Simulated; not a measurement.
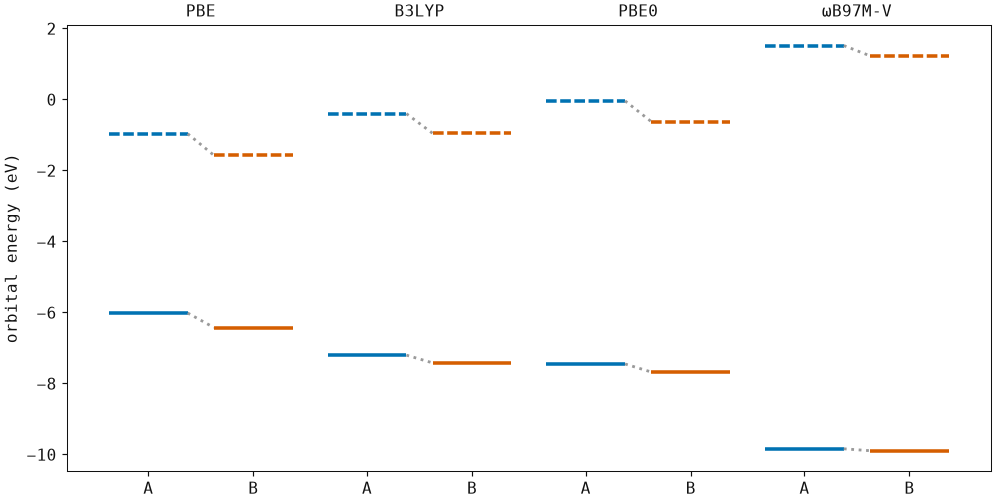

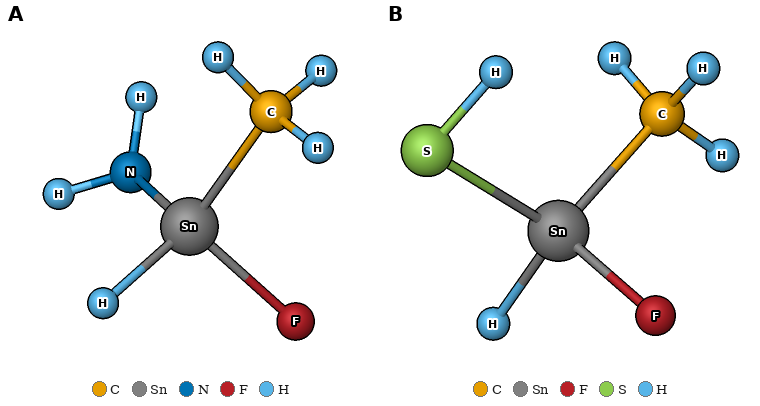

One change: A, CH₆FNSn (SMILES [CH3][Sn@@H]([NH2])[F]), becomes B, CH₅FSSn (SMILES [CH3][Sn@@H]([F])[SH]). NH₂ on Sn is replaced by SH. HOMO (solid) and LUMO (dashed) computed in def2-TZVPP at PBE0-D4/def2-TZVP geometries, both minima by their frequencies, gas phase. Empty levels above zero depend strongly on the basis.

> What does the change do to HOMO and LUMO?

PBE: the HOMO falls by 0.41 eV, the LUMO falls by 0.61 eV, and the separation goes from 5.05 to 4.85 eV. B3LYP: the HOMO falls by 0.22 eV, the LUMO falls by 0.55 eV, and the separation goes from 6.80 to 6.47 eV. PBE0: the HOMO falls by 0.23 eV, the LUMO falls by 0.59 eV, and the separation goes from 7.41 to 7.05 eV. ωB97M-V: the HOMO falls by 0.05 eV, the LUMO falls by 0.29 eV, and the separation goes from 11.36 to 11.12 eV.

> Do the functionals agree on the effect?

They agree on the direction for both levels; the HOMO shift lies between −0.41 and −0.05 eV and the LUMO shift between −0.61 and −0.29 eV, while the separations themselves differ by up to 6.3 eV between functionals.

Caveats: core potentials past krypton; spin-orbit coupling is left out, and with Sn it can shift these values.
